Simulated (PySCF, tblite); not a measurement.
# CH₃Br: protonation, NMR shifts, part 2 of 2

tblite 0.8.0 and PySCF 2.14.0. Atoms count from 0. Earlier steps stand in the parts before.

### 13 Single point (CH₄Br+): wB97X-D3(BJ)/def2-TZVP in diethylether

Geometry: PBE0-D3(BJ)/def2-SVP.

What the job is given:

```
{"job": {"kind": "sp", "xc": "wB97X", "basis": "def2-TZVP", "d3": "d3bj", "grid": 2, "solvent": "diethylether"}, "charge": 1, "multiplicity": 1}
C     -0.030231     0.140306    -0.106876
Br     1.736315    -0.727468    -0.311950
H     -0.642306    -0.387887    -0.849097
H      0.114704     1.197783    -0.353747
H     -0.351495    -0.052888     0.922507
H      2.447916     0.041659     0.679678
```

The log of the run:

```text
final grid: 45776 points
cycle   1  E = -2614.3642098752  dE = -3.002e-04  |g| = 8.730e-03  |ddm| = 5.379e-02
cycle   2  E = -2614.3642320392  dE = -2.216e-05  |g| = 3.420e-03  |ddm| = 1.449e-02
cycle   3  E = -2614.3642351903  dE = -3.151e-06  |g| = 1.143e-03  |ddm| = 3.452e-03
cycle   4  E = -2614.3642356222  dE = -4.319e-07  |g| = 4.498e-04  |ddm| = 1.776e-03
cycle   5  E = -2614.3642356807  dE = -5.842e-08  |g| = 4.975e-05  |ddm| = 6.769e-04
cycle   6  E = -2614.3642356819  dE = -1.280e-09  |g| = 2.213e-05  |ddm| = 9.283e-05
converged SCF energy = -2614.3642356819
```

Run time: 1.9 s. Hardware: 1 thread of Intel Xeon Platinum 8488C, shared host.

### 14 Single point (CH3Br): wB97X-D3(BJ)/def2-TZVP in water

Geometry: PBE0-D3(BJ)/def2-SVP.

What the job is given:

```
{"job": {"kind": "sp", "xc": "wB97X", "basis": "def2-TZVP", "d3": "d3bj", "grid": 2, "solvent": "water"}, "charge": 0, "multiplicity": 1}
C     -0.174671    -0.004214    -0.009600
Br     1.753856     0.052580     0.019225
H     -0.489841    -0.654242    -0.833609
H     -0.549544     1.014467    -0.160057
H     -0.524225    -0.403690     0.949093
```

The log of the run:

```text
final grid: 40400 points
cycle   1  E = -2614.0248779729  dE = -5.499e-04  |g| = 1.162e-02  |ddm| = 6.115e-02
cycle   2  E = -2614.0249438771  dE = -6.590e-05  |g| = 6.991e-03  |ddm| = 2.861e-02
cycle   3  E = -2614.0249576031  dE = -1.373e-05  |g| = 2.709e-03  |ddm| = 8.410e-03
cycle   4  E = -2614.0249617390  dE = -4.136e-06  |g| = 4.758e-04  |ddm| = 8.238e-03
cycle   5  E = -2614.0249619164  dE = -1.774e-07  |g| = 7.055e-05  |ddm| = 2.000e-03
cycle   6  E = -2614.0249619207  dE = -4.350e-09  |g| = 1.974e-05  |ddm| = 2.031e-04
converged SCF energy = -2614.0249619207
```

It took 1.7 s on 1 thread of Intel Xeon Platinum 8488C, shared host.

### 15 Single point (CH4Br+): wB97X-D3(BJ)/def2-TZVP in water

Geometry: PBE0-D3(BJ)/def2-SVP.

What the job is given:

```
{"job": {"kind": "sp", "xc": "wB97X", "basis": "def2-TZVP", "d3": "d3bj", "grid": 2, "solvent": "water"}, "charge": 1, "multiplicity": 1}
C     -0.030231     0.140306    -0.106876
Br     1.736315    -0.727468    -0.311950
H     -0.642306    -0.387887    -0.849097
H      0.114704     1.197783    -0.353747
H     -0.351495    -0.052888     0.922507
H      2.447916     0.041659     0.679678
```

The log of the run:

```text
final grid: 45776 points
cycle   1  E = -2614.3885450819  dE = -6.311e-04  |g| = 1.207e-02  |ddm| = 7.429e-02
cycle   2  E = -2614.3885945562  dE = -4.947e-05  |g| = 4.387e-03  |ddm| = 2.207e-02
cycle   3  E = -2614.3886007065  dE = -6.150e-06  |g| = 1.777e-03  |ddm| = 5.329e-03
cycle   4  E = -2614.3886018816  dE = -1.175e-06  |g| = 6.642e-04  |ddm| = 3.035e-03
cycle   5  E = -2614.3886020146  dE = -1.329e-07  |g| = 7.921e-05  |ddm| = 1.024e-03
cycle   6  E = -2614.3886020176  dE = -3.071e-09  |g| = 3.737e-05  |ddm| = 1.531e-04
converged SCF energy = -2614.3886020176
```

Run time: 1.8 s. Hardware: 1 thread of Intel Xeon Platinum 8488C, shared host.

### 16 Protonation: wB97X-D3(BJ)/def2-TZVP

This step combines the energies above: geometries from PBE0-D3(BJ)/def2-SVP, zero-point and thermal terms from PBE0-D3(BJ)/def2-SVP.

What the job is given:

```
{"job": {"kind": "pa", "geom": {"xc": "PBE0", "basis": "def2-SVP", "d3": "d3bj", "grid": 1}, "hess": 1, "level": {"xc": "wB97X", "basis": "def2-TZVP", "d3": "d3bj", "solvents": ["diethylether", "water"]}}, "charge": 0, "multiplicity": 1}
C     -0.174671    -0.004214    -0.009600
Br     1.753856     0.052580     0.019225
H     -0.489841    -0.654242    -0.833609
H     -0.549544     1.014467    -0.160057
H     -0.524225    -0.403690     0.949093
```

Output (the driver's rows laid out field by field):

```text
protonation site by site, wB97X-D3(BJ)/def2-TZVP // PBE0-D3(BJ)/def2-SVP

row 1
  formula                 CH4Br
  charge                  1
  multiplicity            1
  smiles                  C[BrH+]
  kept                    yes
  pieces                  1
  point_group             Cs
  atom                    1
  element                 Br
  electronic              686.18
  enthalpy                669.86
  free_energy             644.27
  solution                diethylether 852.3, water 912.83
  share_gas               1.0
  share_solution          diethylether 1.0, water 1.0
```

Wall time 64 s (1 thread of Intel Xeon Platinum 8488C, shared host).

Energy given off on adding a proton (kJ/mol, gas phase, 298 K for the thermal columns):

```
site  product  electronic  enthalpy  free energy
 Br1  C[BrH+]       686.2     669.9        644.3
```

Free energies in a continuum (kJ/mol, same sign; the bare proton is left unsolvated, so these are no solution acidities or basicities): diethylether: Br1 852.3; water: Br1 912.8.

### 17 NMR shifts: GIAO PBE0/pcSseg-1

What the job is given:

```
{"job": {"kind": "nmr", "xc": "PBE0", "basis": "pcSseg-1", "pop": false}, "charge": 0, "multiplicity": 1}
C     -0.174671    -0.004214    -0.009600
Br     1.753856     0.052580     0.019225
H     -0.489841    -0.654242    -0.833609
H     -0.549544     1.014467    -0.160057
H     -0.524225    -0.403690     0.949093
```

Level: GIAO PBE0/pcSseg-1 NMR shielding, non-relativistic, gas phase.

The log of the run:

```text
coarse grid: 19928 points
cycle   1  E = -2613.4225563448  dE = -1.237e+00  |g| = 6.744e-01  |ddm| = 1.880e+00
cycle   2  E = -2613.4302667984  dE = -7.710e-03  |g| = 3.099e-01  |ddm| = 2.286e-01
cycle   3  E = -2613.4342486821  dE = -3.982e-03  |g| = 6.862e-02  |ddm| = 1.211e-01
cycle   4  E = -2613.4345639014  dE = -3.152e-04  |g| = 1.415e-02  |ddm| = 5.576e-02
cycle   5  E = -2613.4346128417  dE = -4.894e-05  |g| = 3.178e-03  |ddm| = 1.658e-02
cycle   6  E = -2613.4346153771  dE = -2.535e-06  |g| = 3.040e-04  |ddm| = 2.674e-03
final grid: 40400 points
cycle   7  E = -2613.4346117852  dE = -1.418e-08  |g| = 2.648e-04  |ddm| = 7.001e-04
cycle   8  E = -2613.4346117887  dE = -3.543e-09  |g| = 2.565e-04  |ddm| = 4.706e-04
cycle   9  E = -2613.4346117974  dE = -8.652e-09  |g| = 1.972e-05  |ddm| = 1.904e-04
cycle  10  E = -2613.4346117975  dE = -1.260e-10  |g| = 9.359e-06  |ddm| = 3.157e-05
converged SCF energy = -2613.4346117975

GIAO shielding tensors (ppm)
atom      isotropic    diamagn.    paramagn.     s11        s22        s33       span
  0 C      163.656     246.381     -82.725    149.812    149.845    191.311     41.499
  1 Br    2505.747    3121.236    -615.489   2231.403   2231.455   3054.382    822.979
  2 H       28.589      28.273       0.315     22.169     26.105     37.492     15.323
  3 H       28.590      28.275       0.315     22.174     26.105     37.490     15.316
  4 H       28.590      28.281       0.309     22.173     26.105     37.491     15.318
```

Run time: 2.2 s. Hardware: 1 thread of Intel Xeon Platinum 8488C, shared host.

The references, computed at this level on geometries of the same kind, shield at (ppm): 1H TMS 31.27, 13C TMS 184.4, 79Br HBr 2584. Their shielding less the atom's gives the shift. The references are single molecules in the gas phase. Atoms listed in one row are averaged.

```
     atoms                               environment  σ (ppm)  δ (ppm)  δ scaled to CDCl3
        C0                methyl carbon bonded to Br    163.7     20.8                6.3
H2, H3, H4  hydrogen on a methyl carbon bonded to Br    28.59     2.68               2.75
       Br1                       bromine bonded to C     2506       79                  –
```

The scaled column applies a straight-line fit of computed shieldings to shifts measured in CDCl3, with any fitted terms for Cl, Br or S neighbours (root-mean-square error 0.21 ppm for H, 2.0 ppm for C).

### 18 NMR shifts (CH₄Br+): GIAO PBE0/pcSseg-1

What the job is given:

```
{"job": {"kind": "nmr", "xc": "PBE0", "basis": "pcSseg-1", "pop": false}, "charge": 1, "multiplicity": 1}
C     -0.030231     0.140306    -0.106876
Br     1.736315    -0.727468    -0.311950
H     -0.642306    -0.387887    -0.849097
H      0.114704     1.197783    -0.353747
H     -0.351495    -0.052888     0.922507
H      2.447916     0.041659     0.679678
```

Method: GIAO PBE0/pcSseg-1 NMR shielding, non-relativistic, gas phase.

The log of the run:

```text
coarse grid: 22400 points
cycle   1  E = -2613.6541826564  dE = -8.416e-01  |g| = 7.877e-01  |ddm| = 2.073e+00
cycle   2  E = -2613.6662565879  dE = -1.207e-02  |g| = 5.450e-01  |ddm| = 7.959e-01
cycle   3  E = -2613.6890602332  dE = -2.280e-02  |g| = 9.647e-02  |ddm| = 4.194e-01
cycle   4  E = -2613.6899425379  dE = -8.823e-04  |g| = 2.957e-02  |ddm| = 7.963e-02
cycle   5  E = -2613.6901796470  dE = -2.371e-04  |g| = 2.543e-03  |ddm| = 2.246e-02
cycle   6  E = -2613.6901814238  dE = -1.777e-06  |g| = 9.396e-04  |ddm| = 3.243e-03
final grid: 45776 points
cycle   7  E = -2613.6901672787  dE = -1.857e-08  |g| = 9.192e-04  |ddm| = 1.691e-03
cycle   8  E = -2613.6901672478  dE =  3.090e-08  |g| = 9.858e-04  |ddm| = 1.657e-03
cycle   9  E = -2613.6901675292  dE = -2.815e-07  |g| = 1.097e-04  |ddm| = 8.421e-04
cycle  10  E = -2613.6901675325  dE = -3.235e-09  |g| = 1.195e-05  |ddm| = 8.891e-05
cycle  11  E = -2613.6901675325  dE = -1.864e-11  |g| = 7.513e-07  |ddm| = 9.527e-06
converged SCF energy = -2613.6901675325

GIAO shielding tensors (ppm)
atom      isotropic    diamagn.    paramagn.     s11        s22        s33       span
  0 C      136.253     249.779    -113.527    109.269    109.390    190.099     80.831
  1 Br    2187.902    3119.264    -931.362   1873.209   2053.237   2637.259    764.050
  2 H       26.680      27.143      -0.464     21.683     23.458     34.897     13.214
  3 H       26.490      27.351      -0.861     20.883     23.812     34.775     13.892
  4 H       26.483      27.642      -1.159     20.869     23.814     34.767     13.898
  5 H       25.964      24.908       1.056     15.933     19.439     42.521     26.588
```

Run time: 2.7 s. Hardware: 1 thread of Intel Xeon Platinum 8488C, shared host.

The references, computed at this level on geometries of the same kind, shield at (ppm): 1H TMS 31.27, 13C TMS 184.4, 79Br HBr 2584. Their shielding less the atom's gives the shift. The references are single molecules in the gas phase. Atoms listed in one row are averaged.

```
     atoms                               environment  σ (ppm)  δ (ppm)
        C0                methyl carbon bonded to Br    136.3     48.2
        H5         hydrogen on a bromine bonded to C    25.96     5.30
H2, H3, H4  hydrogen on a methyl carbon bonded to Br    26.55     4.72
       Br1                    bromine bonded to C, H     2188      397
```

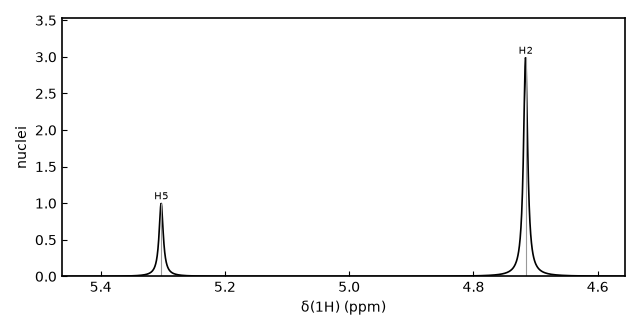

1H lines at the computed shifts, without couplings. Lines are broadened to a width of 0.01 ppm (Lorentzian).

### 19 Spectra of the species

What the job is given:

```
{"job": {"kind": "pa", "geom": {"xc": "PBE0", "basis": "def2-SVP", "d3": "d3bj", "grid": 1}, "hess": 1, "level": {"xc": "wB97X", "basis": "def2-TZVP", "d3": "d3bj", "solvents": ["diethylether", "water"]}, "spectra": true}, "charge": 0, "multiplicity": 1}
C     -0.174671    -0.004214    -0.009600
Br     1.753856     0.052580     0.019225
H     -0.489841    -0.654242    -0.833609
H     -0.549544     1.014467    -0.160057
H     -0.524225    -0.403690     0.949093
```

The log of the run:

```text
nmr CBr +0: GIAO PBE0/pcSseg-1 NMR shielding, non-relativistic, gas phase
nmr C[BrH+] +1: GIAO PBE0/pcSseg-1 NMR shielding, non-relativistic, gas phase
```

It took 5 s on 1 thread of Intel Xeon Platinum 8488C, shared host.

This step only lists the spectra that were run on the species above.

### 20 Single point (CH3Br): r2SCAN-D3(BJ)/ma-def2-SVP

Geometry: PBE0-D3(BJ)/def2-SVP.

What the job is given:

```
{"job": {"kind": "sp", "xc": "r2SCAN", "basis": "ma-def2-SVP", "d3": "d3bj", "grid": 3}, "charge": 0, "multiplicity": 1}
C     -0.174671    -0.004214    -0.009600
Br     1.753856     0.052580     0.019225
H     -0.489841    -0.654242    -0.833609
H     -0.549544     1.014467    -0.160057
H     -0.524225    -0.403690     0.949093
```

The log of the run:

```text
coarse grid: 19928 points
cycle   1  E = -2613.6839365061  dE = -1.119e+00  |g| = 1.793e-01  |ddm| = 2.042e+00
cycle   2  E = -2613.6841730011  dE = -2.365e-04  |g| = 1.680e-01  |ddm| = 3.119e-01
cycle   3  E = -2613.6902246998  dE = -6.052e-03  |g| = 5.396e-02  |ddm| = 1.682e-01
cycle   4  E = -2613.6910693163  dE = -8.446e-04  |g| = 9.336e-03  |ddm| = 6.847e-02
cycle   5  E = -2613.6910952608  dE = -2.594e-05  |g| = 2.149e-03  |ddm| = 1.481e-02
cycle   6  E = -2613.6910959567  dE = -6.960e-07  |g| = 3.351e-04  |ddm| = 2.350e-03
final grid: 63968 points
cycle   7  E = -2613.6898774489  dE = -5.356e-08  |g| = 9.978e-04  |ddm| = 2.208e-03
cycle   8  E = -2613.6898773096  dE =  1.393e-07  |g| = 1.237e-03  |ddm| = 1.841e-03
cycle   9  E = -2613.6898775696  dE = -2.600e-07  |g| = 1.998e-04  |ddm| = 1.226e-03
cycle  10  E = -2613.6898775816  dE = -1.201e-08  |g| = 1.176e-05  |ddm| = 2.022e-04
cycle  11  E = -2613.6898775817  dE = -2.365e-11  |g| = 1.921e-06  |ddm| = 1.877e-05
converged SCF energy = -2613.6898775817
```

Wall time 2.9 s (1 thread of Intel Xeon Platinum 8488C, shared host).

### 21 Single point (CH₄Br+): r2SCAN-D3(BJ)/ma-def2-SVP

Geometry: PBE0-D3(BJ)/def2-SVP.

What the job is given:

```
{"job": {"kind": "sp", "xc": "r2SCAN", "basis": "ma-def2-SVP", "d3": "d3bj", "grid": 3}, "charge": 1, "multiplicity": 1}
C     -0.030231     0.140306    -0.106876
Br     1.736315    -0.727468    -0.311950
H     -0.642306    -0.387887    -0.849097
H      0.114704     1.197783    -0.353747
H     -0.351495    -0.052888     0.922507
H      2.447916     0.041659     0.679678
```

The log of the run:

```text
coarse grid: 22400 points
cycle   1  E = -2613.9216521933  dE = -7.360e-01  |g| = 3.206e-01  |ddm| = 2.223e+00
cycle   2  E = -2613.9160549377  dE =  5.597e-03  |g| = 3.855e-01  |ddm| = 8.331e-01
cycle   3  E = -2613.9461740082  dE = -3.012e-02  |g| = 5.635e-02  |ddm| = 4.417e-01
cycle   4  E = -2613.9469848954  dE = -8.109e-04  |g| = 1.786e-02  |ddm| = 6.507e-02
cycle   5  E = -2613.9470718541  dE = -8.696e-05  |g| = 3.250e-03  |ddm| = 1.946e-02
cycle   6  E = -2613.9470751049  dE = -3.251e-06  |g| = 9.992e-04  |ddm| = 4.961e-03
final grid: 73776 points
cycle   7  E = -2613.9458407656  dE =  8.529e-08  |g| = 1.182e-03  |ddm| = 2.750e-03
cycle   8  E = -2613.9458404304  dE =  3.353e-07  |g| = 1.560e-03  |ddm| = 2.945e-03
cycle   9  E = -2613.9458412078  dE = -7.774e-07  |g| = 1.882e-04  |ddm| = 1.717e-03
cycle  10  E = -2613.9458412186  dE = -1.082e-08  |g| = 3.008e-05  |ddm| = 2.014e-04
cycle  11  E = -2613.9458412187  dE = -1.119e-10  |g| = 1.964e-06  |ddm| = 2.693e-05
converged SCF energy = -2613.9458412187
```

It took 3.6 s on 1 thread of Intel Xeon Platinum 8488C, shared host.

### 22 Single point (CH₃Br): r2SCAN-D3(BJ)/ma-def2-SVP in tetrahydrofuran

Geometry: PBE0-D3(BJ)/def2-SVP.

What the job is given:

```
{"job": {"kind": "sp", "xc": "r2SCAN", "basis": "ma-def2-SVP", "d3": "d3bj", "grid": 3, "solvent": "tetrahydrofuran"}, "charge": 0, "multiplicity": 1}
C     -0.174671    -0.004214    -0.009600
Br     1.753856     0.052580     0.019225
H     -0.489841    -0.654242    -0.833609
H     -0.549544     1.014467    -0.160057
H     -0.524225    -0.403690     0.949093
```

The log of the run:

```text
final grid: 63968 points
cycle   1  E = -2613.6934050041  dE = -3.140e-04  |g| = 1.827e-02  |ddm| = 1.128e-01
cycle   2  E = -2613.6932978353  dE =  1.072e-04  |g| = 2.847e-02  |ddm| = 5.469e-02
cycle   3  E = -2613.6935222291  dE = -2.244e-04  |g| = 2.564e-03  |ddm| = 2.989e-02
cycle   4  E = -2613.6935241714  dE = -1.942e-06  |g| = 6.597e-04  |ddm| = 4.031e-03
cycle   5  E = -2613.6935242612  dE = -8.980e-08  |g| = 1.340e-04  |ddm| = 7.021e-04
cycle   6  E = -2613.6935242642  dE = -2.905e-09  |g| = 1.892e-05  |ddm| = 2.023e-04
converged SCF energy = -2613.6935242642
```

Run time: 1.8 s. Hardware: 1 thread of Intel Xeon Platinum 8488C, shared host.

### 23 Single point (CH₄Br+): r2SCAN-D3(BJ)/ma-def2-SVP in tetrahydrofuran

Geometry: PBE0-D3(BJ)/def2-SVP.

What the job is given:

```
{"job": {"kind": "sp", "xc": "r2SCAN", "basis": "ma-def2-SVP", "d3": "d3bj", "grid": 3, "solvent": "tetrahydrofuran"}, "charge": 1, "multiplicity": 1}
C     -0.030231     0.140306    -0.106876
Br     1.736315    -0.727468    -0.311950
H     -0.642306    -0.387887    -0.849097
H      0.114704     1.197783    -0.353747
H     -0.351495    -0.052888     0.922507
H      2.447916     0.041659     0.679678
```

The log of the run:

```text
final grid: 73776 points
cycle   1  E = -2614.0389240377  dE = -3.611e-04  |g| = 1.780e-02  |ddm| = 9.734e-02
cycle   2  E = -2614.0389571274  dE = -3.309e-05  |g| = 1.549e-02  |ddm| = 3.697e-02
cycle   3  E = -2614.0390341856  dE = -7.706e-05  |g| = 3.047e-03  |ddm| = 1.830e-02
cycle   4  E = -2614.0390362383  dE = -2.053e-06  |g| = 5.101e-04  |ddm| = 3.425e-03
cycle   5  E = -2614.0390363029  dE = -6.456e-08  |g| = 1.880e-04  |ddm| = 6.397e-04
cycle   6  E = -2614.0390363122  dE = -9.321e-09  |g| = 3.938e-05  |ddm| = 2.254e-04
converged SCF energy = -2614.0390363122
```

Run time: 2.2 s. Hardware: 1 thread of Intel Xeon Platinum 8488C, shared host.

### 24 Protonation: r2SCAN-D3(BJ)/ma-def2-SVP

This step combines the energies above: geometries from PBE0-D3(BJ)/def2-SVP, zero-point and thermal terms from PBE0-D3(BJ)/def2-SVP.

What the job is given:

```
{"job": {"kind": "pa", "geom": {"xc": "PBE0", "basis": "def2-SVP", "d3": "d3bj", "grid": 1}, "hess": 1, "level": {"xc": "r2SCAN", "basis": "ma-def2-SVP", "d3": "d3bj", "grid": 3, "solvents": ["tetrahydrofuran"]}}, "charge": 0, "multiplicity": 1}
C     -0.174671    -0.004214    -0.009600
Br     1.753856     0.052580     0.019225
H     -0.489841    -0.654242    -0.833609
H     -0.549544     1.014467    -0.160057
H     -0.524225    -0.403690     0.949093
```

Output (the driver's rows laid out field by field):

```text
protonation site by site, r2SCAN-D3(BJ)/ma-def2-SVP // PBE0-D3(BJ)/def2-SVP

row 1
  formula                 CH4Br
  charge                  1
  multiplicity            1
  smiles                  C[BrH+]
  kept                    yes
  pieces                  1
  point_group             Cs
  atom                    1
  element                 Br
  electronic              672.03
  enthalpy                655.71
  free_energy             630.13
  solution                tetrahydrofuran 865.24
  share_gas               1.0
  share_solution          tetrahydrofuran 1.0
```

It took 11 s on 1 thread of Intel Xeon Platinum 8488C, shared host.

Energy given off on adding a proton (kJ/mol, gas phase, 298 K for the thermal columns):

```
site  product  electronic  enthalpy  free energy
 Br1  C[BrH+]       672.0     655.7        630.1
```

Free energies in a continuum (kJ/mol, same sign; the bare proton is left unsolvated, so these are no solution acidities or basicities): tetrahydrofuran: Br1 865.2.

### 25 Results

The summary covers parts 1 to 2.

| quantity | value |
| --- | --- |
| strongest single infrared mode (GFN2-xTB) | 583 cm⁻¹, 52 km/mol |
| zero-point energy (GFN2-xTB) | 22.7 kcal/mol |
| point group | C3v |
| rotational constants (main isotopes) | 154.68, 9.65, 9.65 GHz |
| proton affinity (−ΔH), Br1 (wB97X-D3(BJ)/def2-TZVP) | 669.9 kJ/mol |
| 13C shifts against TMS (PBE0/pcSseg-1) | 20.8 ppm |
| 1H shifts against TMS (PBE0/pcSseg-1, means over atoms taken as alike) | 2.68 ppm |
| 79Br shifts against HBr (PBE0/pcSseg-1) | 79 ppm |
| proton affinity (−ΔH), Br1 (r2SCAN-D3(BJ)/ma-def2-SVP) | 655.7 kJ/mol |

What this shows: No mode is imaginary among the 9: a minimum at this level. The strongest single mode, at 583 cm⁻¹, moves mainly C0. Unscaled tight-binding wavenumbers are off by several per cent, some by more. Its intensities can rank the bands wrongly. Over 2 steps the energy fell by 0.007 eV; of the close pairs, C0–H2 changed most, 1.085 to 1.096 Å (PBE0/def2-SVP). Steps that list no spin-orbit terms leave them out, which matters at and beside the heavy atoms. The proton affinity (−ΔH) at Br1 is 669.9 kJ/mol at wB97X-D3(BJ)/def2-TZVP; zero-point and thermal terms move it by -16.3 kJ/mol from the electronic value. C0 stands next to heavy halogen, whose spin-orbit shielding this run leaves out, so the computed shift lies too far downfield, most of all for carbon beside Br or I. At PBE0/pcSseg-1: The largest span, 823 ppm, is at Br1, where the paramagnetic term is -615 ppm.
